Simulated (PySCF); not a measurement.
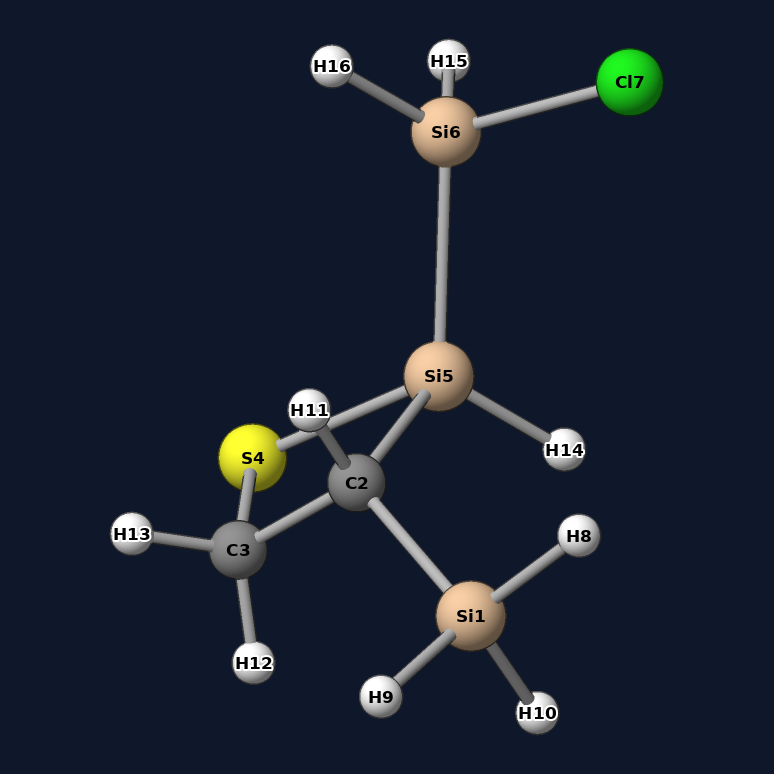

The questions are on isotropic NMR shieldings of the Si atoms. Computed geometry: GFN2-xTB optimisation. No frequency run is at hand to confirm it as a minimum. Level of theory: GIAO PBE0/pcSseg-1 NMR shielding, non-relativistic, gas phase (PySCF 2.14.0).

Give the isotropic NMR shieldings of the Si atoms atom by atom.

| atom | σ (ppm) |
| --- | --- |
| Si1 | 416.6 |
| Si5 | 357.9 |
| Si6 | 387.6 |

The geometry is semi-empirical. Around Si such bond lengths and angles can be off by a tenth of an ångström or more and by several degrees, and values that hang on the shape move with them.

Run time: the PBE0/pcSseg-1 NMR shielding run behind this (16 atoms in its input) took 65 s of wall time on one thread of Arm Neoverse N1, with a peak memory of 0.91 GiB. The host was shared with other jobs.
